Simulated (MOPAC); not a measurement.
**PM7 run of ZnNH2Cl (SMILES [NH2][Zn][Cl])**

Aim: the vertical ionisation energy of ZnNH2Cl at PM7, from 2 runs. 

Program for the calculation: MOPAC 23.2.5.

15 further runs of the same task are left out: 15 set aside as unsound or not needed.

## (1) The structure to begin with

ZnNH2Cl has 5 atoms, charge 0, and is taken as a singlet. SMILES: `[NH2][Zn][Cl]`. The shape was relaxed beforehand at PM7.

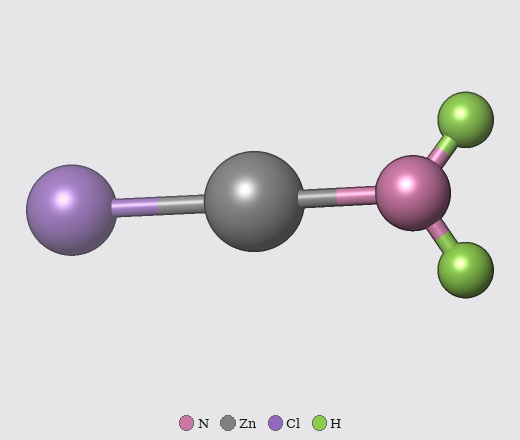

Viewed from a chosen angle; nitrogen pink, zinc grey, chlorine purple, hydrogen green.

## (2) The harmonic vibrations at PM7

The input, clh2nzn.mop:

```
THERMO(298,398,100) FORCE PM7 AUX(PRECISION=9) THREADS=1


N     -0.465620 +1     0.706722 +1    -0.353832 +1
Zn     0.627324 +1    -0.578187 +1     0.248358 +1
Cl     1.926539 +1    -2.001698 +1     0.909922 +1
H     -1.049588 +1     0.516035 +1    -1.130247 +1
H     -0.968150 +1     1.255653 +1     0.299175 +1
```

The run is started by

```
$ mopac clh2nzn.mop
```

clh2nzn.out:

```text
MOPAC v23.2.5
PM7 CALCULATION RESULTS
[...]
           Empirical Formula: H2 N Zn Cl  =     5 atoms
      MOLECULAR POINT GROUP   :   Cs
[...]
 DIPOLE           X         Y         Z       TOTAL
 POINT-CHG.    -1.222    -0.886    -0.005     1.509
 HYBRID        -0.580    -0.610    -0.004     0.842
 SUM           -1.802    -1.496    -0.009     2.342
          GRADIENT NORM =   0.03267
[...]
          ZERO POINT ENERGY      14.045 KCAL/MOL
[...]
 FREQUENCY           112.80         N 1 -- Zn2         +38.2% (437.4%)      0.0%
[...]
 FREQUENCY           117.84         N 1 -- Zn2         +51.8% (204.5%)      0.0%
[...]
 FREQUENCY           806.42         N 1 -- H 5         +46.9% ( 96.9%)      7.1%
[...]
 FREQUENCY          1626.16         N 1 -- H 5         +48.4% ( 57.8%)      4.1%
[...]
 FREQUENCY          2816.75         N 1 -- H 4         +49.7% ( 72.3%)     97.5%
[...]
 FREQUENCY          2882.20         N 1 -- H 4         +49.9% ( 69.0%)     98.7%
[...]
   TEMP. (K)   PARTITION FUNCTION   H.O.F.    ENTHALPY  HEAT CAPACITY ENTROPY
                                   KCAL/MOL   CAL/MOLE    CAL/K/MOL  CAL/K/MOL
 298.00  VIB.     0.8110D+01                  1409.9521     8.4035     8.8908
         ROT.     0.1740D+05                   888.2803     2.9808    22.3841
         INT.     0.1411D+06                  2298.2324    11.3843    31.2750
         TRA.     0.1221D+28                  1480.4672     4.9680    40.1801
         TOT.                       -8.317    3778.6995    16.3523    71.4551
 298.00  VIB.     0.8110D+01                  1409.9521     8.4035     8.8908
         ROT.     0.1740D+05                   888.2803     2.9808    22.3841
[...]
           FORCE CONSTANT IN CARTESIAN COORDINATES (Millidynes/A)
    ATOM   CHEMICAL       X               Y               Z
   NUMBER   SYMBOL  FORCE CONSTANT  FORCE CONSTANT  FORCE CONSTANT
      1       N        5.246163        1.173806        5.894950
      2      Zn        5.468241        0.241449        0.421111
      3      Cl        2.365563        0.050959        0.046403
      4       H        1.614240        0.486814        3.411181
      5       H        1.613386        0.510767        3.388083
[...]
 * JOB ENDED NORMALLY *
[...]
```

Run time: 0.12 s. Hardware: 1 thread of AMD EPYC 7R43 (Zen 3), shared host.

## (3) The doublet cation: a single-point energy at PM7

The input, mol.mop:

```
PM7 CHARGE=1 1SCF DISP AUX(PRECISION=6) T=10M THREADS=1
ClH2NZn energy

N -0.465620 1 0.706722 1 -0.353832 1
Zn 0.627324 1 -0.578187 1 0.248358 1
Cl 1.926539 1 -2.001698 1 0.909922 1
H -1.049588 1 0.516035 1 -1.130247 1
H -0.968150 1 1.255653 1 0.299175 1
```

The run is started by

```
$ mopac mol.mop
```

mol.out:

```text
MOPAC v23.2.5
PM7 CALCULATION RESULTS
[...]
           Empirical Formula: H2 N Zn Cl  =     5 atoms
      MOLECULAR POINT GROUP   :   Cs
[...]
     SCF FIELD WAS ACHIEVED
[...]
                              SUM =        188.30840 KCAL/MOL = FINAL HEAT OF FORMATION
          TOTAL ENERGY            =       -499.89144 EV
          ELECTRONIC ENERGY       =       -949.58428 EV
          CORE-CORE REPULSION     =        449.69284 EV
          COSMO AREA              =         94.04 SQUARE ANGSTROMS
          COSMO VOLUME            =         70.73 CUBIC ANGSTROMS
          IONIZATION POTENTIAL    =         15.025842 EV
          ALPHA SOMO LUMO (EV)    =        -15.026 -4.852
          BETA  SOMO LUMO (EV)    =        -15.026 -8.173
          NO. OF ALPHA ELECTRONS  =          8
          NO. OF BETA  ELECTRONS  =          7
          MOLECULAR WEIGHT        =        116.8555         POINT GROUP:  Cs
[...]
                             CARTESIAN COORDINATES
   1    N       -0.465620000     0.706722000    -0.353832000
   2   Zn        0.627324000    -0.578187000     0.248358000
   3   Cl        1.926539000    -2.001698000     0.909922000
   4    H       -1.049588000     0.516035000    -1.130247000
   5    H       -0.968150000     1.255653000     0.299175000
           Empirical Formula: H2 N Zn Cl  =     5 atoms
      MOLECULAR POINT GROUP   :   Cs
[...]
              NET ATOMIC CHARGES AND DIPOLE CONTRIBUTIONS
  ATOM NO.   TYPE          CHARGE      No. of ELECS.   s-Pop       p-Pop       d-Pop
    1          N          -0.166516        5.1665     1.56281     3.60371
    2         Zn           0.802859        1.1971     0.78906     0.40808
    3         Cl          -0.196147        7.1961     1.97420     5.22011     0.00183
    4          H           0.279886        0.7201     0.72011
    5          H           0.279918        0.7201     0.72008
 DIPOLE           X         Y         Z       TOTAL
 POINT-CHG.    -5.878     5.463    -2.489     8.402
 HYBRID        -1.269     1.088    -0.490     1.742
 SUM           -7.147     6.551    -2.979    10.143
[...]
                    (S**2)  =    0.758604
[...]
 * JOB ENDED NORMALLY *
[...]
```

Run time: 0.04 s. Hardware: 1 thread of AMD EPYC 7R43 (Zen 3), shared host.

## (4) Outcome

At PM7:

```
                                          quantity           value
                     run 2, PM7: heat of formation   -8.3 kcal/mol
            run 2, PM7: lowest harmonic wavenumber        113 cm⁻¹
           run 2, PM7: highest harmonic wavenumber       2882 cm⁻¹
                     run 2, PM7: zero-point energy     58.8 kJ/mol
                      doublet cation: total energy    -18.37067 Eh
        doublet cation: HOMO energy (over α and β)       -15.03 eV
        doublet cation: LUMO energy (over α and β)        -8.17 eV
                 doublet cation: dispersion energy    -1.02 kJ/mol
                 doublet cation: heat of formation  188.3 kcal/mol
                              doublet cation: ⟨S²⟩           0.759
vertical ionisation energy (to the doublet cation)        8.526 eV
```

Removing an electron at fixed nuclei costs 8.53 eV (823 kJ/mol). All 9 modes (run 2, PM7) are real, so the shape is a minimum at this level.
